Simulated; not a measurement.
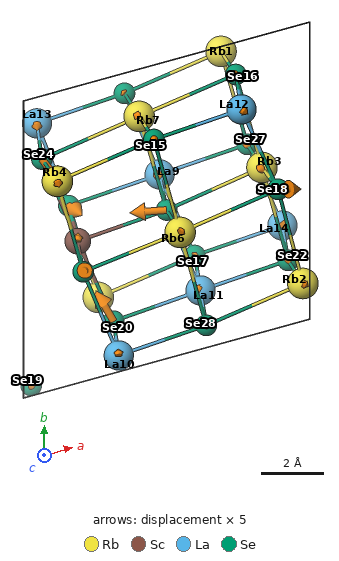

A relaxation of a defect cell of composition Rb$_{7}$La$_{6}$ScSe$_{14}$. The starting structure is drawn; orange arrows show the displacements, magnified 5 times.

The picture is a ball-and-stick view of the cell of the calculation (origin shifted), seen along the c axis.

Atoms near the defect were shaken at random by about 0.05 Å in each direction, so part of the fall in energy undoes that.

Level of theory: DFT PBEsol, scalar-relativistic, plane waves, PAW. Settings: plane-wave cutoff 420 eV; k-point mesh 2 × 2 × 2; occupations gaussian; smearing width 0.02 eV; mesh shifted by (0.5, 0.5, 0.5); no spin polarisation; atoms relaxed in a fixed cell; force threshold 0.03 eV/Å; at most 40 steps.

> Atoms of which element are displaced furthest, and by how much?

Selenium: up to 0.25 Å, against 0.06 Å for scandium.

> What happened in the run?

A Se atom moves most: 0.25 Å roughly along [−3 0 1]. Largest moves by element: Se 0.25 Å, Sc 0.06 Å, La 0.06 Å, Rb 0.05 Å. The lattice vectors keep their values. Some distances before and after: Sc–Se 3.056 → 2.798 Å, Sc–Se 3.034 → 2.797 Å, Rb–Se 3.414 → 3.615 Å, Sc–Se 2.994 → 2.797 Å. Among the angles between lasting bonds that change: Se–La–Se 86.6° → 79.1°, Se–Rb–Se 80.0° → 72.7°, Rb–Se–La 172.0° → 165.2°. Over 3 geometry steps the energy falls by 0.532 eV per cell of the calculation. The largest force component goes from 0.7 to 0.0085 eV/Å.

Timing: the PBEsol relaxation behind this (28 atoms in its input) needed 94 s of wall time on 8 threads of Arm Neoverse V2, with a peak memory of 3.8 GiB. The command was `dft run input.yaml --threads 8 --pin off --max-ram 14336MiB --backend cpu --events-out ev --progress --plain --runs-dir out`. The host was shared with other jobs. The program was a development build.
